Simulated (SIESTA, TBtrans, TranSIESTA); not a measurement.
# two Ca(100) faces with their outer planes 3.7 Å apart: electron transport

Aim: the current through two Ca(100) faces with their outer planes 3.7 Å apart as the bias grows, with the potential solved under bias. The current runs along the third cell vector; the first and last atoms are layers of the leads.

Calculated with SIESTA 5.4.2, TranSIESTA 5.4.2 and TBtrans 5.4.2; PBE, numerical atomic orbitals (SZP), PseudoDojo norm-conserving files converted to PSML; Green functions with half-infinite leads, in the first sound run; inputs show where later runs differ.

**1. The starting structure**

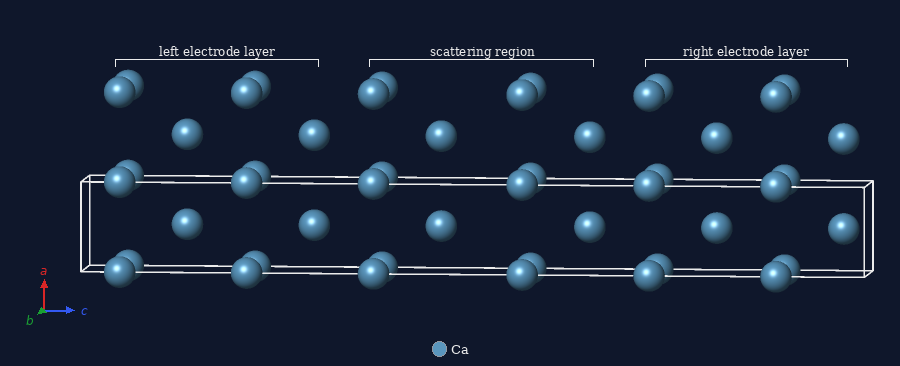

The cell as given, from the side, with the c axis across the page (calcium blue). 2×1×1 cells are drawn. Some periodic images of atoms are drawn too.

The cell holds 12 atoms: 12 Ca. Cell: a = 3.903 Å, b = 3.903 Å, c = 34.060 Å, α = 90.0°, β = 90.0°, γ = 90.0°. Regions: left electrode layer, 4 atoms (4 Ca); scattering region, 4 atoms (4 Ca); right electrode layer, 4 atoms (4 Ca). The structure's axis is c.

As a file:

```
Ca
1.0
     3.90323    0.00000    0.00000
     0.00000    3.90323    0.00000
     0.00000    0.00000   34.06000
Ca
12
Direct
  0.00000 0.00000 0.04052
  0.50000 0.50000 0.12155
  0.00000 0.00000 0.20258
  0.50000 0.50000 0.28362
  0.00000 0.00000 0.36465
  0.50000 0.50000 0.44568
  0.00000 0.00000 0.55432
  0.50000 0.50000 0.63535
  0.00000 0.00000 0.71638
  0.50000 0.50000 0.79742
  0.00000 0.00000 0.87845
  0.50000 0.50000 0.95948
```

**2. The electrode**

First the electrode alone: a periodic run of one principal layer, saved for the self-energies. Its Fermi level is the reference for all that follows.

ELEC.fdf reads:

```
SystemLabel ELEC
NumberOfAtoms 4
NumberOfSpecies 1
%block ChemicalSpeciesLabel
  1 20 Ca
%endblock ChemicalSpeciesLabel
LatticeConstant 1.0 Ang
%block LatticeVectors
  3.903229 0.000000 0.000000
  0.000000 3.903229 0.000000
  0.000000 0.000000 11.040000
%endblock LatticeVectors
AtomicCoordinatesFormat Ang
%block AtomicCoordinatesAndAtomicSpecies
  0.000000 0.000000 1.380000 1
  1.951615 1.951615 4.140000 1
  0.000000 0.000000 6.900000 1
  1.951615 1.951615 9.660000 1
%endblock AtomicCoordinatesAndAtomicSpecies
XC.Functional GGA
XC.Authors PBE
PAO.BasisSize SZP
PAO.EnergyShift 0.01 Ry
PAO.SplitNorm 0.15
Mesh.Cutoff 300 Ry
ElectronicTemperature 300 K
Spin non-polarized
MaxSCFIterations 200
SCF.MustConverge true
SCF.DM.Tolerance 0.0001
SCF.H.Tolerance 0.001 eV
SCF.Mixer.Method Pulay
SCF.Mixer.Weight 0.05
SCF.Mixer.History 10
WriteMullikenPop 1
%block kgrid.MonkhorstPack
  8 0 0 0.0
  0 8 0 0.0
  0 0 10 0.0
%endblock kgrid.MonkhorstPack
Diag.ParallelOverK true
TS.HS.Save true
TS.DE.Save true
```

Launch:

```bash
$ OMP_NUM_THREADS=1 mpirun -n 4 siesta ELEC.fdf > main.lead.out
```

Log:

```text
[set-up: chosen lines alone; mixer, timer, moment and ruler lines and repeats of a warning are left out throughout]
                           *  WELCOME TO SIESTA  *
reinit: Reading from file ELEC.fdf
reinit: System Label: ELEC
Semicore shell(s) with  8 electrons included in the valence for Ca
%block PAO.Basis                 # Define Basis set
# WARNING: This information might be incomplete!
Ca                    4                    # Species label, number of l-shells
 n=3   0   1                         # n, l, Nzeta
   3.189
   1.000
 n=4   0   1                         # n, l, Nzeta
   8.412
   1.000
 n=3   1   1                         # n, l, Nzeta
   3.626
   1.000
 n=4   1   1                         # n, l, Nzeta
   8.412
   1.000
%endblock PAO.Basis
siesta: System type = bulk
initatomlists: Number of atoms, orbitals, and projectors:      4    32    72
redata: Spin configuration                          = none
redata: Mesh Cutoff                                 =   300.0000 Ry
redata: Max. number of SCF Iter                     =      200
Total number of electrons:    40.000000
siesta: k-grid: Number of k-points = 360
Attempting to read DM from file... Failed...
InitMesh: MESH = 48 x 48 x 120 = 276480
InitMesh: Mesh cutoff (required, used) =   300.000   326.532 Ry
[...]
iscf     Eharris(eV)        E_KS(eV)     FreeEng(eV)     dDmax    Ef(eV) dHmax(eV)
   scf:    1    -4199.655675    -4207.979536    -4207.985337  1.305430 -2.948979  2.135382
   scf:    2    -4208.019726    -4207.999689    -4208.005502  0.003885 -2.954759  2.005188
   scf:    3    -4208.263691    -4208.143851    -4208.149760  0.056794 -3.039157  0.021827
   scf:    4    -4208.138941    -4208.141601    -4208.147514  0.007561 -3.053070  0.256716
   scf:    5    -4208.145752    -4208.143860    -4208.149775  0.007002 -3.044293  0.001951
mix: Pulay -- inversion failed, > SVD [rank/size] 2 / 4
   scf:    6    -4208.143860    -4208.143860    -4208.149775  0.000053 -3.044227  0.000027
SCF Convergence by DM+H criterion
max |DM_out - DM_in|         :     0.0000531249
max |H_out - H_in|      (eV) :     0.0000274568
SCF cycle converged after 6 iterations
[...]
siesta: E_KS(eV) =            -4208.1439
[...]
Max    0.000001    constrained
[...]
siesta: Final energy (eV):
siesta:  Band Struct. =   -1072.708229
siesta:       Kinetic =    1412.627104
siesta:       Hartree =    1054.206553
siesta:         Edftu =       0.000000
siesta:       Eso     =       0.000000
siesta:    Ext. field =       0.000000
siesta:         Exch. =    -735.370581
siesta:         Corr. =     -53.418016
siesta:     Bulk bias =       0.000000
siesta:   Exch.-corr. =    -788.788597
siesta:  Ion-electron =   -3851.052616
siesta:       Ion-ion =   -2035.136305
siesta:       Ekinion =       0.000000
siesta: D3 dispersion =       0.000000
siesta:         Total =   -4208.143860
siesta:         Fermi =      -3.044227
[...]
WARNING: BASIS_ENTHALPY and BASIS_HARRIS_ENTHALPY files are deprecated. They will be removed in future releases.
[...]
Mulliken Atomic Populations:
Atom #   charge [q] valence [e]  Species
     1    -0.000000   10.000000  Ca
     2     0.000000   10.000000  Ca
     3    -0.000000   10.000000  Ca
     4     0.000000   10.000000  Ca
--------------------
 Total    -0.000000
[...]
Job completed
Job completed
```

Run time: 3.2 s. Hardware: 4 MPI ranks of Arm Neoverse V1, shared host; peak memory 0.73 GiB.

Numbers from this step:

- free energy: -4208.1498 eV
- Fermi energy: -3.044 eV
- orbitals: 32
- largest coupling past the next principal layer: 0 eV

SIESTA lists orbital radii in bohr. The longest on the lead's atoms, 8.41 bohr, is 4.45 Å, so two such orbitals overlap up to 8.90 Å; the nearest atoms of layers two apart are 14.07 Å apart. The projectors of the pseudopotentials let the Hamiltonian reach a little farther than the overlap.

A principal layer may touch only the next one. The stored Hamiltonian has no element past the next layer.

**3. The junction at zero bias**

This step: PBE, numerical atomic orbitals (SZP), PseudoDojo norm-conserving files converted to PSML; open system by non-equilibrium Green functions (TranSIESTA 5.4.2).

Now the junction itself. A periodic cycle gives a start, then the density is found from Green functions with open boundaries, summed on a complex contour that starts below the deepest valence shell.

DEV.fdf reads:

```
SystemLabel DEV
NumberOfAtoms 12
NumberOfSpecies 1
%block ChemicalSpeciesLabel
  1 20 Ca
%endblock ChemicalSpeciesLabel
LatticeConstant 1.0 Ang
%block LatticeVectors
  3.903229 0.000000 0.000000
  0.000000 3.903229 0.000000
  0.000000 0.000000 34.060000
%endblock LatticeVectors
AtomicCoordinatesFormat Ang
%block AtomicCoordinatesAndAtomicSpecies
  0.000000 0.000000 1.380000 1
  1.951615 1.951615 4.140000 1
  0.000000 0.000000 6.900000 1
  1.951615 1.951615 9.660000 1
  0.000000 0.000000 12.420000 1
  1.951615 1.951615 15.180000 1
  0.000000 0.000000 18.880000 1
  1.951615 1.951615 21.640000 1
  0.000000 0.000000 24.400000 1
  1.951615 1.951615 27.160000 1
  0.000000 0.000000 29.920000 1
  1.951615 1.951615 32.680000 1
%endblock AtomicCoordinatesAndAtomicSpecies
XC.Functional GGA
XC.Authors PBE
PAO.BasisSize SZP
PAO.EnergyShift 0.01 Ry
PAO.SplitNorm 0.15
Mesh.Cutoff 300 Ry
ElectronicTemperature 300 K
Spin non-polarized
MaxSCFIterations 200
SCF.MustConverge true
SCF.DM.Tolerance 0.002
SCF.H.Tolerance 0.03 eV
TS.SCF.DM.Tolerance 0.0001
TS.SCF.H.Tolerance 2.205e-04 Ry
SCF.Mixer.Method Pulay
SCF.Mixer.Weight 0.05
SCF.Mixer.History 10
WriteMullikenPop 1
%block kgrid.MonkhorstPack
  8 0 0 0.0
  0 8 0 0.0
  0 0 2 0.0
%endblock kgrid.MonkhorstPack
%block TS.Elecs
  Left
  Right
%endblock TS.Elecs
%block TS.Elec.Left
  HS ELEC.TSHS
  DM-init bulk
  chemical-potential Left
  semi-inf-direction -A3
  electrode-position 1
  bulk true
  Eta 0.0001 eV
  Out-of-core true
  tbt.Out-of-core false
%endblock TS.Elec.Left
%block TS.Elec.Right
  HS ELEC.TSHS
  DM-init bulk
  chemical-potential Right
  semi-inf-direction +A3
  electrode-position end -1
  bulk true
  Eta 0.0001 eV
  Out-of-core true
  tbt.Out-of-core false
%endblock TS.Elec.Right
%block TS.ChemPots
  Left
  Right
%endblock TS.ChemPots
%block TS.ChemPot.Left
  mu V/2
  contour.eq
    begin
      C-Left
      T-Left
    end
%endblock TS.ChemPot.Left
%block TS.Contour.C-Left
  part circle
  from -70.0 eV + V/2 to -10 kT + V/2
  points 40
  method g-legendre
%endblock TS.Contour.C-Left
%block TS.Contour.T-Left
  part tail
  from prev to inf
  points 10
  method g-fermi
%endblock TS.Contour.T-Left
%block TS.ChemPot.Right
  mu -V/2
  contour.eq
    begin
      C-Right
      T-Right
    end
%endblock TS.ChemPot.Right
%block TS.Contour.C-Right
  part circle
  from -70.0 eV - V/2 to -10 kT - V/2
  points 40
  method g-legendre
%endblock TS.Contour.C-Right
%block TS.Contour.T-Right
  part tail
  from prev to inf
  points 10
  method g-fermi
%endblock TS.Contour.T-Right
TS.Elecs.Neglect.Principal true
TS.Contours.Eq.Pole 2.5 eV
%block TS.Contours.nEq
  neq
%endblock TS.Contours.nEq
%block TS.Contour.nEq.neq
  part line
  from -|V|/2 - 5 kT to |V|/2 + 5 kT
  delta 0.02 eV
  method mid-rule
%endblock TS.Contour.nEq.neq
Diag.ParallelOverK true
SaveElectrostaticPotential true
DM.UseSaveDM true
SolutionMethod transiesta
TS.Voltage 0 eV
TS.SCF.dQ.Converge false
TS.Contours.nEq.Eta 0.005 eV
```

Launch:

```bash
$ OMP_NUM_THREADS=1 mpirun -n 4 siesta DEV.fdf > main.scf0.out
```

Log:

```text
[set-up: chosen lines alone; mixer, timer, moment and ruler lines and repeats of a warning are left out throughout]
                           *  WELCOME TO SIESTA  *
reinit: Reading from file DEV.fdf
reinit: System Label: DEV
Semicore shell(s) with  8 electrons included in the valence for Ca
# WARNING: This information might be incomplete!
siesta: System type = bulk
initatomlists: Number of atoms, orbitals, and projectors:     12    96   216
redata: Spin configuration                          = none
redata: Mesh Cutoff                                 =   300.0000 Ry
redata: Max. number of SCF Iter                     =      200
Total number of electrons:   120.000000
siesta: k-grid: Number of k-points = 77
Electrode: Left has very few k-points in the semi-infinite direction, at least 20 is recommended.
ts: Voltage                                         =    0.0000 Volts
ts: Electronic temperature                          =  300.000000 K
ts: Solution method                                 =    BTD
ts:           >> Electrodes <<
ts: >> Left
ts:   Semi-infinite direction for electrode         = negative wrt. E3
ts:   Chemical shift                                =    0.000000 eV
ts:   Electronic temperature                        =  300.000000 K
ts:   Bulk H, S in electrode region                 =    T
ts: >> Right
ts:   Semi-infinite direction for electrode         = positive wrt. E3
ts:   Chemical shift                                =    0.000000 eV
ts:   Electronic temperature                        =  300.000000 K
ts:   Bulk H, S in electrode region                 =    T
ts:            >> Residual contour <<
ts:    Number of poles                              =   16
ts:          >> Equilibrium contour <<
 Left principal cell is perfect!
 Right principal cell is perfect!
Attempting to read DM, EDM from TSDE file... Failed...
Attempting to read DM from file... Failed...
transiesta: Initialization run using siesta
InitMesh: MESH = 48 x 48 x 360 = 829440
InitMesh: Mesh cutoff (required, used) =   300.000   308.758 Ry
[...]
iscf     Eharris(eV)        E_KS(eV)     FreeEng(eV)     dDmax    Ef(eV) dHmax(eV)
   scf:    1   -12599.140483   -12623.346719   -12623.364519  1.323264 -2.896864 10.738757
   scf:    2   -12612.002490   -12620.658394   -12620.677960  0.067468 -3.089257 21.866888
   scf:    3   -12623.640315   -12623.909732   -12623.928362  0.041882 -2.934634  3.586049
   scf:    4   -12623.913532   -12623.918849   -12623.937488  0.003567 -2.938575  4.889355
   scf:    5   -12624.521569   -12624.267178   -12624.286730  0.034996 -3.122627  1.374243
   scf:    6   -12624.365642   -12624.333758   -12624.353086  0.020479 -3.199408  0.676699
   scf:    7   -12624.140977   -12624.258732   -12624.278171  0.009628 -3.232751  2.791310
   scf:    8   -12624.370298   -12624.334464   -12624.353693  0.012561 -3.206860  0.827034
   scf:    9   -12624.328210   -12624.338945   -12624.358167  0.006809 -3.185186  0.475384
   scf:   10   -12624.341370   -12624.341190   -12624.360342  0.002539 -3.190177  0.060019
   scf:   11   -12624.341151   -12624.341198   -12624.360369  0.000314 -3.191605  0.046472
   scf:   12   -12624.339636   -12624.340625   -12624.359854  0.000901 -3.196048  0.284029
   scf:   13   -12624.340715   -12624.341128   -12624.360333  0.000967 -3.191940  0.099432
   scf:   14   -12624.341161   -12624.341145   -12624.360351  0.000149 -3.192470  0.083439
   scf:   15   -12624.341190   -12624.341191   -12624.360400  0.000292 -3.193087  0.000750
SCF Convergence by DM+H criterion
max |DM_out - DM_in|         :     0.0002924106
max |H_out - H_in|      (eV) :     0.0007496836
SCF cycle converged after 15 iterations
[...]
*  WELCOME TO TRANSIESTA  *
[...]
transiesta: Initializing bulk DM in electrodes.
[...]
transiesta: Charge distribution, target =    120.00000
Total charge                  [Q]  :    120.01246
Device                        [D]  :     39.50147
Left                          [E1] :    39.53605
Left                 / device [C1] :     0.48747
Right                         [E2] :    39.53605
Right                / device [C2] :     0.48747
Other                         [O]  :      0.46395
Excess charge                [dQ]  :  1.24598E-02
ts-q:         D        E1        C1        E2        C2         dQ
ts-q:    39.543    39.536     0.500    39.536     0.500  0.801E-01
[...]
iscf     Eharris(eV)        E_KS(eV)     FreeEng(eV)     dDmax    Ef(eV) dHmax(eV)
ts-scf:    1   -16178.932546   -16178.715450   -16178.715450  0.010780 -3.193087  1.815666
ts-q:    39.269    39.536     0.440    39.536     0.440 -0.316E+00
ts-scf:    2   -16171.670857   -16176.397971   -16176.397971  0.027260 -3.193087  8.165550
ts-q:    39.499    39.536     0.488    39.536     0.488  0.985E-02
ts-scf:    3   -16179.907004   -16178.382859   -16178.382859  0.022452 -3.193087  0.177772
ts-q:    39.494    39.536     0.484    39.536     0.484 -0.988E-03
ts-scf:    4   -16178.246700   -16178.316062   -16178.316062  0.000730 -3.193087  0.055694
ts-q:    39.503    39.536     0.483    39.536     0.483  0.579E-02
ts-scf:    5   -16178.345490   -16178.330574   -16178.330574  0.001716 -3.193087  0.126573
ts-q:    39.431    39.536     0.460    39.536     0.460 -0.112E+00
ts-scf:    6   -16176.775367   -16177.669933   -16177.669933  0.010171 -3.193087  2.414059
ts-q:    39.489    39.536     0.480    39.536     0.480 -0.152E-01
ts-scf:    7   -16178.784508   -16178.227768   -16178.227768  0.008026 -3.193087  0.336842
ts-q:    39.501    39.536     0.484    39.536     0.484  0.447E-02
ts-scf:    8   -16178.433933   -16178.330353   -16178.330353  0.001686 -3.193087  0.088339
mix: Pulay -- inversion failed, > SVD [rank/size] 5 / 7
ts-q:    39.499    39.536     0.483    39.536     0.483  0.262E-03
ts-scf:    9   -16178.283652   -16178.307406   -16178.307406  0.000334 -3.193087  0.002002
ts-q:    39.499    39.536     0.483    39.536     0.483  0.254E-03
ts-scf:   10   -16178.307054   -16178.307231   -16178.307231  0.000010 -3.193087  0.001935
SCF Convergence by DM+H criterion
max |DM_out - DM_in|         :     0.0000097143
max |H_out - H_in|      (eV) :     0.0019350551
     Q(TS) - Q(dev)          :     0.0002538229
SCF cycle converged after 10 iterations
[...]
siesta: E_KS(eV) =           -12624.3903
[...]
Max    0.813837    constrained
[...]
Max    0.813837    constrained
[...]
transiesta: Charge distribution, target =    120.00000
Total charge                  [Q]  :    120.00025
Device                        [D]  :     39.49882
Left                          [E1] :    39.53605
Left                 / device [C1] :     0.48269
Right                         [E2] :    39.53605
Right                / device [C2] :     0.48269
Other                         [O]  :      0.46395
Excess charge                [dQ]  :  2.53823E-04
[...]
siesta: Final energy (eV):
siesta:  Band Struct. =   -3239.034036
siesta:       Kinetic =    4235.617564
siesta:       Hartree =    3353.331541
siesta:         Edftu =       0.000000
siesta:       Eso     =       0.000000
siesta:    Ext. field =       0.000000
siesta:         Exch. =   -2205.258295
siesta:         Corr. =    -160.059541
siesta:     Bulk bias =       0.000000
siesta:   Exch.-corr. =   -2365.317836
siesta:  Ion-electron =  -11954.630635
siesta:       Ion-ion =   -5893.390885
siesta:       Ekinion =       0.000000
siesta: D3 dispersion =       0.000000
siesta:         Total =  -12624.390251
ts:         E-dN  =       0.000000
ts:     Band Stru =   -1079.479583
ts:       Kinetic =    1412.181741
ts:      Ion-elec =  -12685.111792
ts:         Total =  -16178.307231
siesta:         Fermi =      -3.193087
siesta: Atomic forces (eV/Ang):
siesta:      1    0.000001    0.000001   -0.000115
siesta:      2   -0.000001   -0.000001    0.000492
siesta:      3    0.000001    0.000001   -0.003780
siesta:      4   -0.000001   -0.000001    0.012126
siesta:      5    0.000001    0.000001   -0.021246
siesta:      6   -0.000001   -0.000001    0.813837
siesta:      7    0.000000    0.000000   -0.813837
siesta:      8   -0.000001   -0.000001    0.021245
siesta:      9    0.000001    0.000001   -0.012125
siesta:     10   -0.000001   -0.000001    0.003779
siesta:     11    0.000001    0.000001   -0.000492
siesta:     12   -0.000001   -0.000001    0.000116
siesta: ----------------------------------------
siesta:    Tot   -0.000000   -0.000000    0.000000
[...]
WARNING: BASIS_ENTHALPY and BASIS_HARRIS_ENTHALPY files are deprecated. They will be removed in future releases.
[...]
Mulliken Atomic Populations:
Atom #   charge [q] valence [e]  Species
     1    -0.000000   10.000000  Ca
     2     0.000000   10.000000  Ca
     3     0.000317    9.999683  Ca
     4    -0.009688   10.009688  Ca
     5     0.005658    9.994342  Ca
     6     0.003586    9.996414  Ca
     7     0.003586    9.996414  Ca
     8     0.005658    9.994342  Ca
     9    -0.009688   10.009688  Ca
    10     0.000317    9.999683  Ca
    11    -0.000000   10.000000  Ca
    12     0.000000   10.000000  Ca
--------------------
 Total    -0.000254
[...]
Job completed
Job completed
```

The job ended after 21 s (4 MPI ranks; peak memory 0.89 GiB).

This step gave:

```
orbitals                         : 96
excess charge of the open region : 2.54e-4 e
```

The potential energy less E_F, planar mean oscillates, so the rows of the table below give means over windows of 2.84 Å about each position, cut where the curve ends. Its maxima inside the range that stand out by 2 % of the span (Å: eV): 2.7: -0.0745, 5.5: -0.0777, 8.3: -0.0815, 11.0: -0.0685, 13.8: -0.0727, 17.0: 2.01, 20.2: -0.0727, 23.0: -0.0498, 25.8: -0.0832, 28.5: -0.0927, 31.3: -0.0745. Its minima: 1.3: -12.7, 4.2: -12.8, 6.9: -12.8, 9.7: -12.8, 12.4: -12.7, 15.1: -13.0, 18.8: -12.9, 21.7: -12.7, 24.4: -12.8, 27.2: -12.8, 29.9: -12.8, 32.6: -12.7.

Electrostatic, planar mean. Table of potential energy less E_F, planar mean by z; means over each step:

| z (Å) | potential energy less E_F, planar mean (eV) |
| --- | --- |
| 1.42 | -4.58 |
| 4.26 | -4.58 |
| 7.10 | -4.58 |
| 9.94 | -4.57 |
| 12.78 | -4.57 |
| 15.62 | -4.17 |
| 18.46 | -4.19 |
| 21.30 | -4.57 |
| 24.14 | -4.57 |
| 26.98 | -4.57 |
| 29.82 | -4.57 |
| 32.66 | -4.76 |

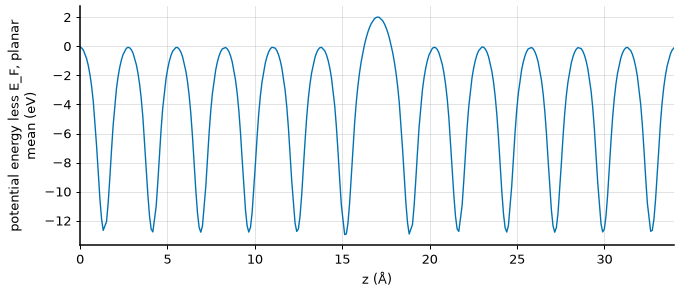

Potential energy less E_F, planar mean against z.

The open region is not held to a fixed charge; it ends 2.5e-4 electron over neutrality, which is small.

[end of part 1 of 3]

[Logs are printed without paths, hosts, clocks, repeated set-up lines and the standing remarks that a program may print on its own settings, such as how far it seeks lower states.]

[Hosts, paths, dates, database ids (printed as entryN), source tags and the programs' standing remarks are cut or masked in the printed files.]

[The hand estimate by Mott's formula is printed only where it lies within 25 % of the full integral.]
